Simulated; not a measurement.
# Geometry relaxation of AlBH$_{4}$ClOF

- system: AlBH$_{4}$ClOF
- method: RKS PBE0-D4/6-31G*

The input holds or restrains some coordinates. It belongs to a series of runs on one base structure; here: pulled along the bonds that form and break, towards end B.

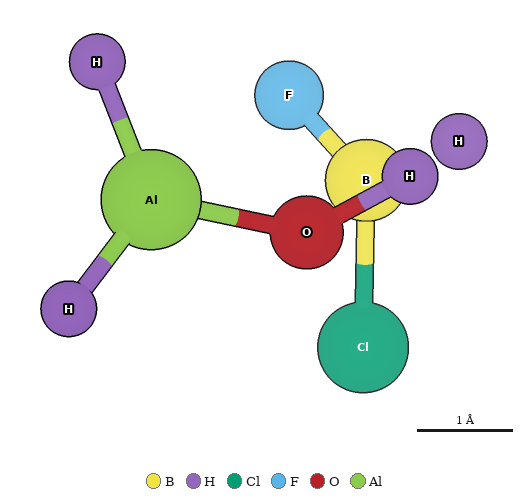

**Figure 1.** The input geometry (ball-and-stick view, seen at a tilt). Sticks mark near contacts. Bond lengths as drawn: Al–H 1.56 Å, Al–O 1.78 Å, B–Cl 1.86 Å, B–F 1.32 Å and H–O 1.26 Å.

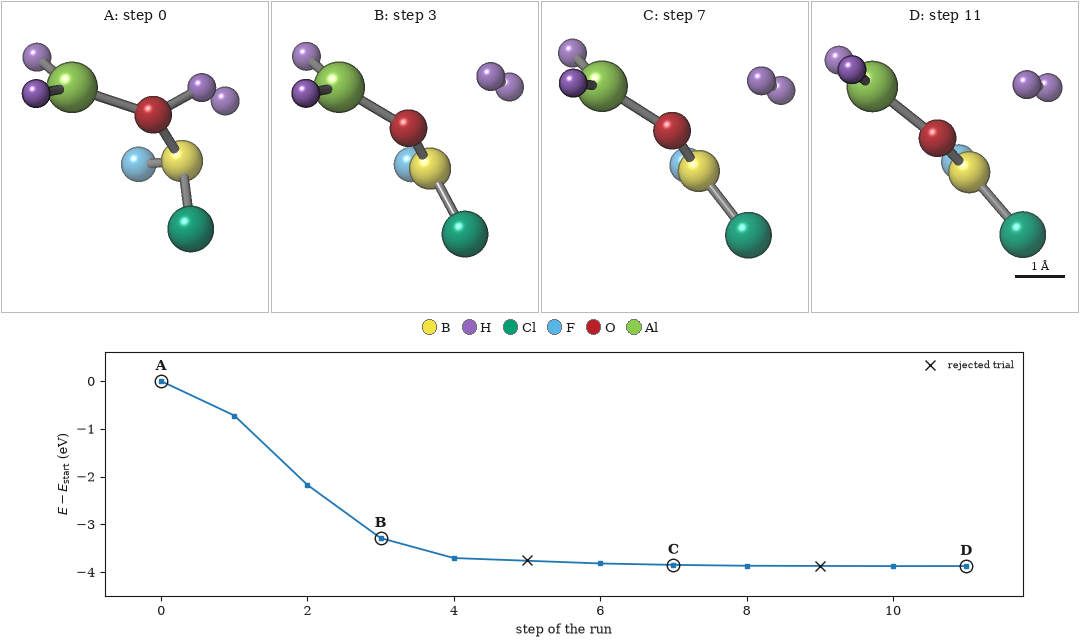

**Figure 2.** Frames of the restrained relaxation (ball-and-stick view, seen at a tilt) above the curves, on which the letters mark them (the first geometry is step 0 here and step 1 in the log).

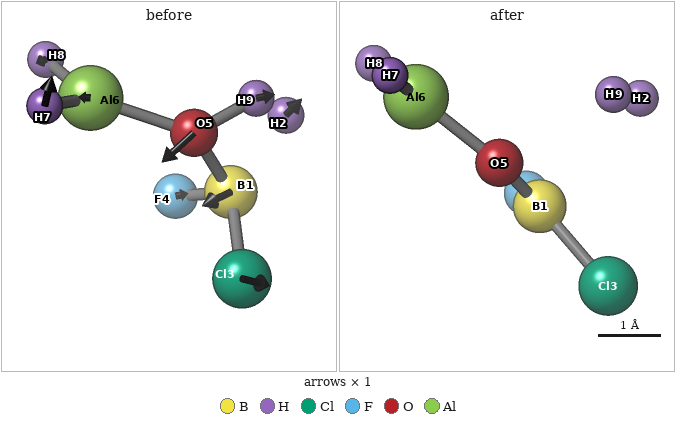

**Figure 3.** Before (left) and after (right) the restrained relaxation, at one scale (ball-and-stick view, seen at a tilt). The black arrows give the displacements, at true length. The largest move after the best rigid fit is that of O5, 0.72 Å. By element the largest moves are O 0.72 Å, Cl 0.64 Å, B 0.62 Å, H 0.52 Å, F 0.22 Å, Al 0.20 Å. Distances before and after: O5–H9 1.255 → 2.221 Å, B1–O5 1.710 → 1.367 Å, H2–H9 0.861 → 0.709 Å, B1–Cl3 1.860 → 1.763 Å. Among the angles that change: Cl3–B1–O5 88.6° → 120.3°, B1–O5–Al6 125.0° → 138.5°, F4–B1–O5 109.9° → 122.2°. After 11 geometry steps the energy has fallen by 3.873 eV. Largest force component: 4.4 eV/Å at the start, 1.4 eV/Å at the end. The line search rejected the trial steps at points 5, 9 (counted from 0) and went back. (Atoms are counted from 1 in the order of the input.)

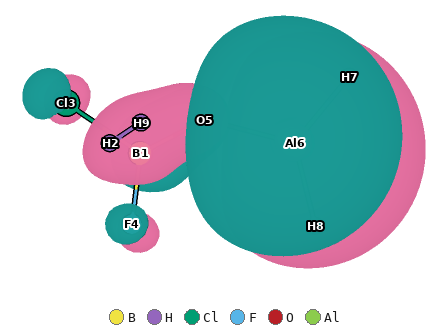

**Figure 4.** The LUMO at ±0.05 Å⁻³ᐟ² (teal and pink are the two phases), seen from the side. By Hirshfeld shares it lies mainly on Al6 (75 %). Its energy is −1.63 eV.

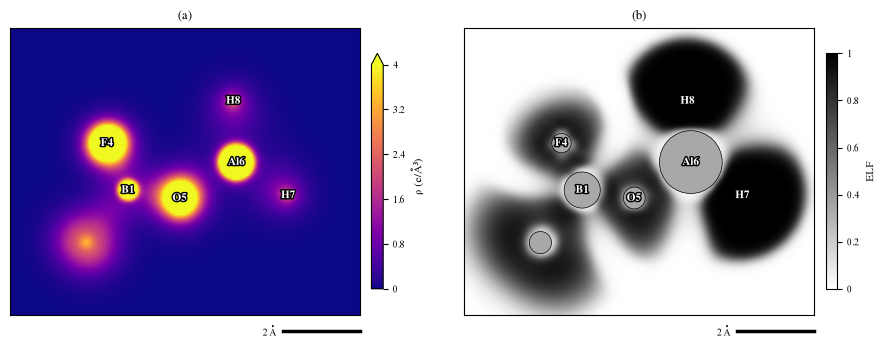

**Figure 5.** (a) electron density; (b) ELF on the plane of atoms H7, Al6 and H8. Grey discs, where drawn, cover atomic cores. Atoms in the plane: B, F, O, Al and H. B–F (1.33 Å): ρ at the midpoint is about 2.2 e/Å³; the ELF peaks at about 0.85 between the atoms, which marks a shared but strongly polarised pair. Al–O (1.73 Å): ρ at the midpoint is about 0.76 e/Å³; the ELF peaks at about 0.85 in the valence shell of O, 0.6 Å from its nucleus, and is about 0.40 at the midpoint. Al–H (1.58 Å): ρ is about 0.55 e/Å³ halfway; the ELF climbs to about 1 towards the hydrogen, as it does in any bond to H.

The input that produced these results follows, with the program's output.

## Input
```yaml
crystal:
  periodic: [false, false, false]
  atoms:
    - { symbol: B, position_ang: [0.0, 0.0, 0.0] }
    - { symbol: H, position_ang: [0.0, 0.0, 1.54] }
    - { symbol: Cl, position_ang: [1.6108, 0.0, -0.93] }
    - { symbol: F, position_ang: [-1.1431, 0.0, -0.66] }
    - { symbol: O, position_ang: [0.3597, -1.5824, 0.5392] }
    - { symbol: Al, position_ang: [-0.5035, -3.0545, 0.0327] }
    - { symbol: H, position_ang: [0.2998, -4.3239, -0.3878] }
    - { symbol: H, position_ang: [-2.0631, -3.0751, 0.0093] }
    - { symbol: H, position_ang: [0.1909, -0.8399, 1.537] }
basis:
  gaussian: { orbitals: "6-31G*" }
hamiltonian:
  xc: pbe0
  dispersion: d4
relax:
  f_tol: 0.15
  max_steps: 25
  restrain:
    - { distance: [0, 4], at: 1.41, k: 30.0 }
    - { distance: [8, 1], at: 0.66, k: 30.0 }
    - { distance: [0, 1], at: 2.39, k: 30.0 }
    - { distance: [8, 4], at: 2.21, k: 30.0 }
output:
  orbitals: {}
```

Command:
```bash
dft run input.yaml --threads 2 --pin off --max-ram 3072MiB --backend cpu --events-out ev --progress --plain --runs-dir out
```

## Output
```
The last accepted step is kept in [file] (removed where the run ends without a failure and the disk answers)
Engine: dft, aarch64-unknown-linux-gnu
Functional definition: PBE0
  parameter a = 0.25
  parameter kappa = 0.804
  parameter beta = 0.06672455060314922
  exchange = (1 - a)*pbe_x(kappa = kappa, mu = beta*pi^2/3) + a*exact_x
  correlation = pbe_c(beta = beta)
937 factors; integrals over basis functions are off by at most 5.8e-4 eV
mean field evaluation 1: about -24605.8126 eV, gradient 5.4e1 eV
mean field evaluation 2: about -24585.4183 eV, gradient 1.1e2 eV
mean field evaluation 4: about -24611.0568 eV, gradient 7.2e0 eV
mean field evaluation 8: about -24611.1607 eV, gradient 4.8e-2 eV
mean field evaluation 16: about -24611.1607 eV, gradient 6.6e-5 eV
mean field -24611.16068102 eV, -904.4434729836 hartree, gradient 6.6e-5 eV, S^2 0.000000; 0 other end points of the search recorded, 0 dependent functions left out
the calculation of the forces begins
reference -24611.16071467 eV, -904.4434742204 hartree; 28, 28 occupied and 63, 63 virtual orbitals, 937 factors
relax step   1: F+E_penalty+E_count = -24611.32666076 eV  Δ(F+E_penalty+E_count) = +0.000e0 eV  max|allowed force component| = 4.387e0 eV/Å  E_restraint = 26.47155820 eV  max|allowed force component, restraints' pulls added| = 2.516e1 eV/Å  Δτ_max = 0.0000 Å  (26 SCF iters, accepted)
  distance B 0 - O 4 = 1.7100 Å
  distance H 8 - H 1 = 0.8613 Å
  distance B 0 - H 1 = 1.5400 Å
  distance H 8 - O 4 = 1.2552 Å
these checks for a lower state are left out or cut short: starts, cluster_reference, orbital_swaps, neighbouring_geometries, increment
937 factors; integrals over basis functions are off by at most 5.8e-4 eV
mean field -24611.87806300 eV, -904.4698362851 hartree, gradient 8.2e-6 eV, S^2 0.000000; 0 other end points of the search recorded, 0 dependent functions left out
[... from here on the field's lines of each further geometry are left out, up to the last ...]
relax step   2: F+E_penalty+E_count = -24612.04795553 eV  Δ(F+E_penalty+E_count) = -7.213e-1 eV  max|allowed force component| = 6.530e0 eV/Å  E_restraint = 11.43743795 eV  max|allowed force component, restraints' pulls added| = 1.894e1 eV/Å  Δτ_max = 0.1949 Å  (36 SCF iters, accepted)
relax step   3: F+E_penalty+E_count = -24613.50202889 eV  Δ(F+E_penalty+E_count) = -1.454e0 eV  max|allowed force component| = 5.787e0 eV/Å  E_restraint = 2.88373162 eV  max|allowed force component, restraints' pulls added| = 9.872e0 eV/Å  Δτ_max = 0.1950 Å  (34 SCF iters, accepted)
relax step   4: F+E_penalty+E_count = -24614.61479215 eV  Δ(F+E_penalty+E_count) = -1.113e0 eV  max|allowed force component| = 2.107e0 eV/Å  E_restraint = 0.21441776 eV  max|allowed force component, restraints' pulls added| = 2.704e0 eV/Å  Δτ_max = 0.1948 Å  (34 SCF iters, accepted)
relax step   5: F+E_penalty+E_count = -24615.03258690 eV  Δ(F+E_penalty+E_count) = -4.178e-1 eV  max|allowed force component| = 2.061e0 eV/Å  E_restraint = 0.07634151 eV  max|allowed force component, restraints' pulls added| = 1.594e0 eV/Å  Δτ_max = 0.1943 Å  (28 SCF iters, accepted)
relax step   6: F+E_penalty+E_count = -24615.07163179 eV  Δ(F+E_penalty+E_count) = -3.904e-2 eV  max|allowed force component| = 2.254e0 eV/Å  E_restraint = 0.19477343 eV  max|allowed force component, restraints' pulls added| = 2.497e0 eV/Å  Δτ_max = 0.1942 Å  (29 SCF iters, rejected (line search))
relax step   7: F+E_penalty+E_count = -24615.14584260 eV  Δ(F+E_penalty+E_count) = -1.133e-1 eV  max|allowed force component| = 1.298e0 eV/Å  E_restraint = 0.07083395 eV  max|allowed force component, restraints' pulls added| = 3.773e-1 eV/Å  Δτ_max = 0.0971 Å  (28 SCF iters, accepted)
relax step   8: F+E_penalty+E_count = -24615.17601770 eV  Δ(F+E_penalty+E_count) = -3.018e-2 eV  max|allowed force component| = 1.369e0 eV/Å  E_restraint = 0.06962005 eV  max|allowed force component, restraints' pulls added| = 1.990e-1 eV/Å  Δτ_max = 0.1000 Å  (28 SCF iters, accepted)
relax step   9: F+E_penalty+E_count = -24615.19392871 eV  Δ(F+E_penalty+E_count) = -1.791e-2 eV  max|allowed force component| = 1.386e0 eV/Å  E_restraint = 0.06923533 eV  max|allowed force component, restraints' pulls added| = 1.062e-1 eV/Å  Δτ_max = 0.1499 Å  (28 SCF iters, accepted)
relax step  10: F+E_penalty+E_count = -24615.19408545 eV  Δ(F+E_penalty+E_count) = -1.567e-4 eV  max|allowed force component| = 1.330e0 eV/Å  E_restraint = 0.08078762 eV  max|allowed force component, restraints' pulls added| = 7.862e-1 eV/Å  Δτ_max = 0.1951 Å  (27 SCF iters, rejected (line search))
relax step  11: F+E_penalty+E_count = -24615.20158511 eV  Δ(F+E_penalty+E_count) = -7.656e-3 eV  max|allowed force component| = 1.348e0 eV/Å  E_restraint = 0.07250608 eV  max|allowed force component, restraints' pulls added| = 3.515e-1 eV/Å  Δτ_max = 0.0940 Å  (28 SCF iters, accepted)
the calculation of the forces begins
reference -24615.04116284 eV, -904.5860780603 hartree; 28, 28 occupied and 63, 63 virtual orbitals, 937 factors
relax step  12: F+E_penalty+E_count = -24615.19996366 eV  Δ(F+E_penalty+E_count) = +1.621e-3 eV  max|allowed force component| = 1.373e0 eV/Å  E_restraint = 0.06614668 eV  max|allowed force component, restraints' pulls added| = 3.565e-2 eV/Å  Δτ_max = 0.1000 Å  (28 SCF iters, accepted)
  distance B 0 - O 4 = 1.3670 Å
  distance H 8 - H 1 = 0.7086 Å
  distance B 0 - H 1 = 2.3986 Å
  distance H 8 - O 4 = 2.2211 Å
937 factors; integrals over basis functions are off by at most 8.6e-4 eV
mean field -24615.04112979 eV, -904.5860768456 hartree, gradient 1.5e-5 eV, S^2 0.000000; 1 other end points of the search recorded, 0 dependent functions left out
the calculation of the forces begins
reference -24615.04116284 eV, -904.5860780603 hartree; 28, 28 occupied and 63, 63 virtual orbitals, 937 factors
Total energy: -24615.19999671 eV, -904.5919150973 hartree
Atom 0 at     0.142327    -0.419170    -0.435411 Å, force     0.216611    -1.319542    -0.030682 eV/Å
Atom 1 at     0.077241     0.010920     1.923434 Å, force    -0.449853     1.372774     0.573272 eV/Å
Atom 2 at     1.520280     0.618826    -0.796472 Å, force    -0.004949     0.001705     0.002259 eV/Å
Atom 3 at    -1.065674     0.122149    -0.503249 Å, force    -0.022340    -0.001452     0.016613 eV/Å
Atom 4 at     0.331983    -1.744798    -0.160800 Å, force    -0.191084     1.086097    -0.542189 eV/Å
Atom 5 at    -0.606116    -3.195941    -0.068446 Å, force     0.012962     0.016193    -0.001842 eV/Å
Atom 6 at     0.240374    -4.521270     0.098418 Å, force    -0.008769     0.010661     0.008842 eV/Å
Atom 7 at    -2.185393    -3.101652    -0.145604 Å, force     0.003808    -0.000960    -0.011071 eV/Å
Atom 8 at     0.296479    -0.644864     1.768530 Å, force     0.443615    -1.165475    -0.015203 eV/Å
Dipole moment:    -0.227149    -0.417199     0.096247 e Å
```

## Trajectory as extended XYZ (Å, eV, eV/Å), 12 frames, from step=1 to step=12
```
9
Properties=species:S:1:pos:R:3:forces:R:3 step=1 energy=-24611.32666
B     0.0000    0.0000    0.0000    2.4802  -4.3873   0.7469
H     0.0000    0.0000    1.5400   -0.7187   4.1104  -0.6962
Cl    1.6108    0.0000   -0.9300   -0.9372   1.9393   0.2883
F    -1.1431    0.0000   -0.6600   -0.1033   0.9863   0.4848
O     0.3597   -1.5824    0.5392   -1.4470  -0.8636   0.4548
Al   -0.5035   -3.0545    0.0327    0.3944   0.6825   0.1752
H     0.2998   -4.3239   -0.3878    0.3233  -0.2372  -0.0248
H    -2.0631   -3.0751    0.0093   -0.4166   0.1038   0.0515
H     0.1909   -0.8399    1.5370    0.4249  -2.3343  -1.4803
9
Properties=species:S:1:pos:R:3:forces:R:3 step=2 energy=-24612.04796
B     0.0338   -0.1210   -0.1263    2.1886  -6.5296  -0.4819
H    -0.0015    0.0280    1.7329   -0.2182   1.4477   0.5580
Cl    1.6257    0.0287   -0.9520   -0.6305   2.2120   0.1148
F    -1.1564    0.0121   -0.6724    0.3461   1.2628   0.7905
O     0.3606   -1.6167    0.3949   -1.7801   0.9378  -0.9570
Al   -0.5125   -3.0715    0.0234    0.3352   0.6104  -0.1034
H     0.3049   -4.3293   -0.3888    0.3023  -0.3993   0.0283
H    -2.0704   -3.0739    0.0099   -0.5045   0.0266   0.0670
H     0.1673   -0.7323    1.6588   -0.0391   0.4316  -0.0165
9
Properties=species:S:1:pos:R:3:forces:R:3 step=3 energy=-24613.50203
B     0.0676   -0.2708   -0.2465    1.1079  -5.7872  -0.6315
H    -0.0061    0.0465    1.8629   -0.6113   2.8243   0.8862
Cl    1.6279    0.0613   -0.9558    0.2718   2.3333  -0.4646
F    -1.1540    0.0311   -0.6611    0.7417   0.9021   0.7071
O     0.3519   -1.6377    0.2459   -1.5232   2.3032  -0.4898
Al   -0.5146   -3.0734    0.0172   -0.3009  -0.4494  -0.3840
H     0.3079   -4.3343   -0.3881    0.2714  -0.3507   0.0837
H    -2.0764   -3.0740    0.0109   -0.4281   0.0202   0.1262
H     0.1472   -0.6245    1.7950    0.4707  -1.7957   0.1668
9
Properties=species:S:1:pos:R:3:forces:R:3 step=4 energy=-24614.61479
B     0.0983   -0.4224   -0.3649    0.1082  -1.6420  -0.6835
H    -0.0205    0.1050    1.9416   -0.5031   2.1072   0.4047
Cl    1.6458    0.1404   -0.9700    0.0043   1.6034  -0.4027
F    -1.1319    0.0538   -0.6329    1.3017   0.1413   0.3879
O     0.3244   -1.6594    0.1344   -0.5886   0.8341   0.2027
Al   -0.5315   -3.0963    0.0016   -0.6135  -1.1104  -0.4164
H     0.3169   -4.3485   -0.3840    0.2098  -0.3139   0.1141
H    -2.0933   -3.0760    0.0162   -0.3646   0.0004   0.1561
H     0.1434   -0.5724    1.9383    0.4457  -1.6200   0.2371
9
Properties=species:S:1:pos:R:3:forces:R:3 step=5 energy=-24615.03259
B     0.1322   -0.4725   -0.4364    0.8078  -1.5136   0.8774
H    -0.0343    0.1544    1.8853   -0.2468   0.8734   0.2408
Cl    1.6553    0.3316   -0.9372   -0.8707   0.0604   0.0295
F    -1.0608    0.1122   -0.5625    0.7787  -0.2025  -0.1193
O     0.3026   -1.7336    0.1141   -0.3000   2.0615  -1.2854
Al   -0.5801   -3.1813   -0.0496   -0.2433  -0.5254  -0.1093
H     0.3204   -4.4358   -0.3531   -0.0150  -0.1777   0.0631
H    -2.1526   -3.1172    0.0422   -0.1220  -0.0638   0.0312
H     0.1687   -0.5336    1.9777    0.2115  -0.5123   0.2720
9
Properties=species:S:1:pos:R:3:forces:R:3 step=6 energy=-24615.07163 accepted=F
B     0.2060   -0.4898   -0.2905   -1.1328  -2.2537  -0.3200
H    -0.0231    0.3218    1.9796   -0.0176   0.1390   0.1471
Cl    1.5386    0.3719   -0.9180    1.4106   0.8126  -0.1917
F    -0.9831    0.0667   -0.5152   -0.2047  -0.0239   0.3938
O     0.3188   -1.8015    0.1038   -0.1167   1.2876  -0.4702
Al   -0.6048   -3.2402   -0.1741    0.0582  -0.0581   0.4088
H     0.2794   -4.5465   -0.3711   -0.1062   0.0752  -0.0766
H    -2.1854   -3.1824   -0.0045    0.0795  -0.0098  -0.1358
H     0.2052   -0.3759    1.8704    0.0297   0.0310   0.2446
9
Properties=species:S:1:pos:R:3:forces:R:3 step=7 energy=-24615.14584
B     0.1603   -0.4634   -0.4149    0.3656  -1.2982   0.3824
H    -0.0179    0.1526    1.9008   -0.3630   1.2797   0.2549
Cl    1.6159    0.4162   -0.9101   -0.2974   0.0666   0.0466
F    -1.0295    0.1105   -0.5635    0.2937  -0.0608  -0.0196
O     0.3095   -1.7369    0.0680   -0.1788   1.2923  -0.9472
Al   -0.5892   -3.1959   -0.0628   -0.1111  -0.2570  -0.0320
H     0.2883   -4.4882   -0.2986   -0.0148  -0.0509   0.0532
H    -2.1676   -3.1393    0.0314   -0.0289  -0.0125   0.0140
H     0.1816   -0.5314    1.9301    0.3348  -0.9592   0.2478
9
Properties=species:S:1:pos:R:3:forces:R:3 step=8 energy=-24615.17602
B     0.1623   -0.4590   -0.4135    0.2438  -1.2605   0.2932
H     0.0240    0.1532    1.9024   -0.3433   1.3685   0.3272
Cl    1.5891    0.4858   -0.8436   -0.0785   0.0326   0.0154
F    -1.0280    0.1062   -0.5692    0.0755  -0.0416  -0.0143
O     0.3106   -1.7478    0.0186   -0.1457   1.1219  -0.8457
Al   -0.5976   -3.2115   -0.0695   -0.0487  -0.1232  -0.0013
H     0.2706   -4.5229   -0.2400   -0.0190  -0.0042   0.0416
H    -2.1777   -3.1441    0.0180   -0.0028  -0.0055   0.0033
H     0.1981   -0.5356    1.8772    0.3186  -1.0880   0.1805
9
Properties=species:S:1:pos:R:3:forces:R:3 step=9 energy=-24615.19393
B     0.1607   -0.4354   -0.4156    0.1206  -1.3302  -0.0326
H     0.0553    0.0962    1.9218   -0.3513   1.3860   0.4664
Cl    1.5570    0.5631   -0.8146    0.0100   0.0072   0.0526
F    -1.0391    0.1146   -0.5487    0.0068   0.0005   0.0498
O     0.3215   -1.7493   -0.0767   -0.1346   1.0371  -0.6024
Al   -0.6020   -3.2130   -0.0647    0.0147   0.0352  -0.0349
H     0.2547   -4.5430   -0.0924   -0.0117   0.0193   0.0360
H    -2.1840   -3.1253   -0.0421    0.0099  -0.0027   0.0085
H     0.2275   -0.5838    1.8133    0.3356  -1.1524   0.0566
9
Properties=species:S:1:pos:R:3:forces:R:3 step=10 energy=-24615.19408 accepted=F
B     0.1512   -0.4176   -0.4499   -0.0317  -1.3300   0.2279
H     0.0627    0.0217    1.9092   -0.3302   0.8880   0.4970
Cl    1.5247    0.6459   -0.7248    0.0920  -0.0255  -0.1086
F    -1.0573    0.1335   -0.5016    0.0733  -0.1014  -0.0886
O     0.3279   -1.7516   -0.1931   -0.2126   1.0524  -0.6496
Al   -0.6096   -3.2120   -0.0923    0.1884   0.0060   0.1748
H     0.2359   -4.5573    0.1012   -0.1221   0.2417  -0.0831
H    -2.1919   -3.1100   -0.0913    0.0284  -0.0066  -0.0669
H     0.3079   -0.6285    1.7229    0.3145  -0.7246   0.0971
9
Properties=species:S:1:pos:R:3:forces:R:3 step=11 energy=-24615.20158
B     0.1560   -0.4260   -0.4306    0.0590  -1.3477   0.0446
H     0.0495    0.0519    1.9178   -0.3949   1.1842   0.4998
Cl    1.5402    0.6009   -0.7854    0.0518   0.0141  -0.0096
F    -1.0495    0.1218   -0.5253    0.0333  -0.0305   0.0060
O     0.3283   -1.7492   -0.1305   -0.1768   1.0418  -0.5860
Al   -0.6058   -3.2079   -0.0631    0.0635   0.0489  -0.0341
H     0.2456   -4.5439    0.0012   -0.0334   0.0630   0.0232
H    -2.1878   -3.1136   -0.0789    0.0172   0.0003   0.0033
H     0.2750   -0.6096    1.7753    0.3802  -0.9740   0.0528
9
Properties=species:S:1:pos:R:3:forces:R:3 step=12 energy=-24615.19996
B     0.1423   -0.4192   -0.4354    0.2166  -1.3195  -0.0307
H     0.0772    0.0109    1.9234   -0.4499   1.3728   0.5733
Cl    1.5203    0.6188   -0.7965   -0.0049   0.0017   0.0023
F    -1.0657    0.1221   -0.5032   -0.0223  -0.0015   0.0166
O     0.3320   -1.7448   -0.1608   -0.1911   1.0861  -0.5422
Al   -0.6061   -3.1959   -0.0684    0.0130   0.0162  -0.0018
H     0.2404   -4.5213    0.0984   -0.0088   0.0107   0.0088
H    -2.1854   -3.1017   -0.1456    0.0038  -0.0010  -0.0111
H     0.2965   -0.6449    1.7685    0.4436  -1.1655  -0.0152
```

## Results in brief

```csv
quantity,value
outcome,converged under the restraints of the input
total energy,−24615.2000 eV
mean-field energy,−24615.0412 eV
"largest force (length of the vector) at the end, held atoms and coordinates included",1.554 eV/Å
hardware,"2 threads of Arm Neoverse V2, 24 GiB of memory available, shared host"
wall time,33 s (CPU time 64 s)
peak memory,0.19 GiB
```
